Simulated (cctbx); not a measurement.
# What bonding does to the structure factors of MnS

MnS, cubic, space group Fm3̄m (No. 225); a = 5.041 Å. Static structure factors of the conventional cell, from a PBE density from GPAW (a 450 eV cutoff and 6 × 6 × 6 k-points), are set against those of free spherical atoms at the same places. The cell and the atoms were relaxed with PBE first. The run is spin-polarised and started ferromagnetic. The right panel gives the relative changes of the structure factors for X-rays and for electrons, without the weakest reflections.

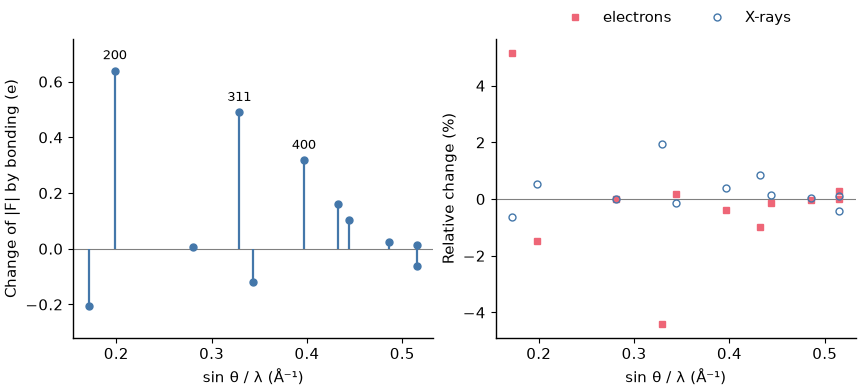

Among the reflections shown the largest change is on 200: |F| goes from 120.65 to 121.29 e, a change of +0.5 %. Electrons feel the nuclei and the electrons together, and at low angles the two nearly cancel, so the same change of density weighs more: for electrons the structure factor of 111 changes by 5.2 %, for X-rays by −0.6 %.

Values given without a source come from calculations.

Measured cost of this study's runs, whether or not they are used above (MnS), on shared hosts:

| program | run | level | atoms | k-mesh | cutoff | hardware | wall time |
| --- | --- | --- | --- | --- | --- | --- | --- |
| GPAW | SCF and density | PBE, spin-polarised | 2 | 6×6×6 | 450 eV | 4 MPI ranks of Arm Neoverse V2 | 6 s |
| cctbx | structure factors | – | – | – | – | 1 thread of Arm Neoverse V2 | 0.25 s |

Each time is that of one step. Some steps read the files of earlier runs, which need not all be listed here.
